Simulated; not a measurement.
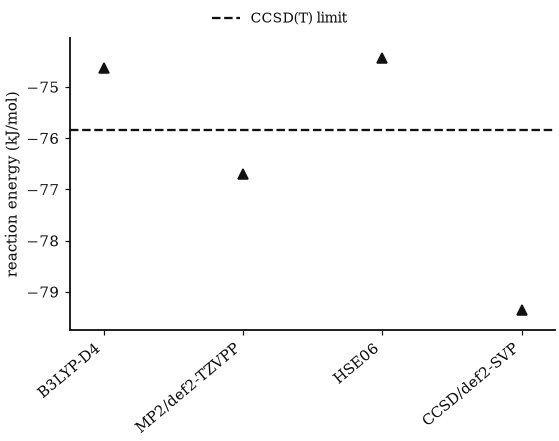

Electronic reaction energy of ZrH₄SO₃ ([OH][Zr]([OH])([OH])[SH]) + HBr (Br) → ZrH₃O₃Br ([OH][Zr]([OH])([OH])[Br]) + H₂S (S) (SMILES in brackets) at several levels (functionals in def2-TZVPP unless a basis is named), isolated molecules at PBE0-D4 triple-zeta geometries, minima by their frequencies, no zero-point or thermal terms. The line is frozen-core CCSD(T) at the basis limit (MP2 extrapolated from triple and quadruple zeta, plus CCSD(T) less MP2 in a smaller set). No dispersion term is added to HSE06. The distance of MP2/def2-TZVPP and CCSD/def2-SVP to the limit includes basis error. Core potentials past Kr.

What do zero-point energy and temperature add?

Zero-point change 3.7 kJ/mol; at 298.15 K and 1 bar the CCSD(T) limit plus thermal terms gives an enthalpy of reaction of −73.1 and a free energy of −69.4 kJ/mol (harmonic PBE0-D4 modes, ideal gas).

Give the values.

```tsv
level	kJ/mol	less CCSD(T) limit
B3LYP-D4	−74.6	1.2
MP2/def2-TZVPP	−76.7	−0.9
HSE06	−74.4	1.4
CCSD/def2-SVP	−79.4	−3.5
CCSD(T) limit	−75.8	0.0
```

Caveats: no scalar relativity up to krypton; outer-core shells are correlated without core-valence functions, which makes the correlated values less sure.
